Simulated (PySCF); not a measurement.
# CH$_{4}$AlF (SMILES [CH3][AlH][F]): what the fields show

Input file:

```
{"job": {"kind": "uv", "xc": "CAM-B3LYP", "basis": "def2-SVPD", "dynamic": true, "nstates": 6, "ntriplets": 0}, "charge": 0, "multiplicity": 1}
C     -0.896196    -0.100073     0.054770
Al     1.021696     0.178610    -0.067380
F      1.997888    -1.148465    -0.344915
H     -1.448053     0.841485     0.200433
H     -1.284341    -0.583428    -0.857388
H     -1.143811    -0.771928     0.894045
H      1.787683     1.557009     0.070111
```

Run with:

```sh
OMP_NUM_THREADS=1 python probes_run.py task.json out
```

Geometry: PBE0-D3(BJ)/def2-SVP.

These are results of CAM-B3LYP/def2-SVPD, SCF density, gas phase (PySCF), not measurements.

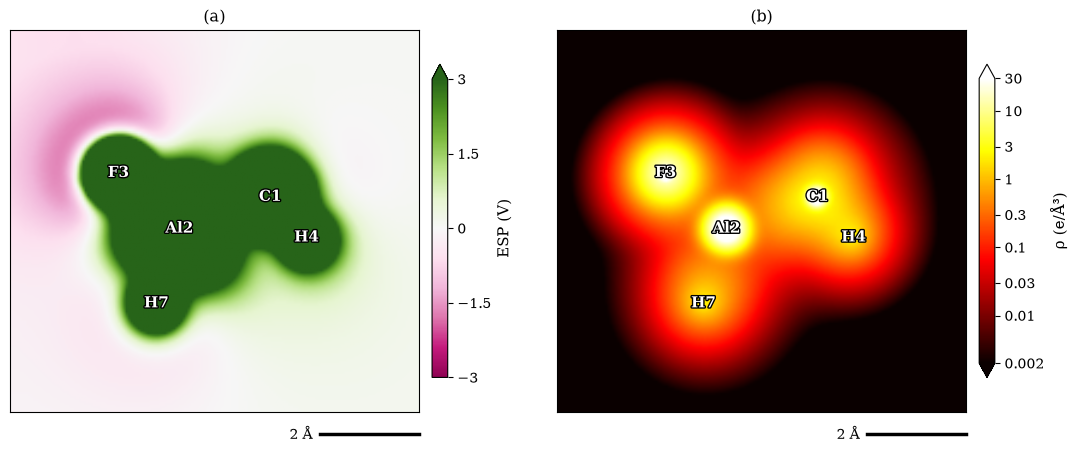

Figure 1. (a) molecular electrostatic potential; (b) electron density on the plane of atoms C1, Al2 and F3.

Read the bonding off the picture.

Answer. Atoms in the plane: C, Al, F and H. Al–F (1.67 Å): the density is about 0.78 e/Å³ at the midpoint. C–Al (1.94 Å): the density is about 0.75 e/Å³ at the midpoint. C–H (1.10 Å): the density is about 1.9 e/Å³ at the midpoint. Al–H (1.58 Å): the density is about 0.55 e/Å³ at the midpoint. In this plane, outside the dense part of the molecule, the potential is most negative (−1.7 V) near F3.

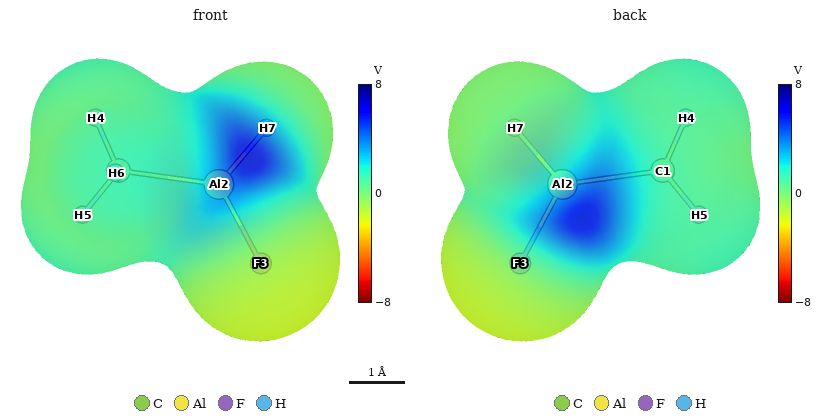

Figure 2. The electrostatic potential painted on the density surface at 0.004 e/bohr³, seen from the front and from behind; red is negative and blue positive.

Where is the surface potential most negative and most positive?

Answer. The most negative region (about −1.6 V, or −37 kcal/mol for a unit charge) lies over F3, the most positive (about +6.3 V, or +145 kcal/mol for a unit charge) over Al2.

How polar is the molecule by this calculation?

Answer. Its dipole moment is 2.01 D.

The TDDFT CAM-B3LYP/def2-SVPD run behind this (7 atoms in its input) took 19 s of wall time on one thread of Intel Xeon at 2.5 GHz, with a peak memory of 0.43 GiB. The host was shared with other jobs, which can slow a run.
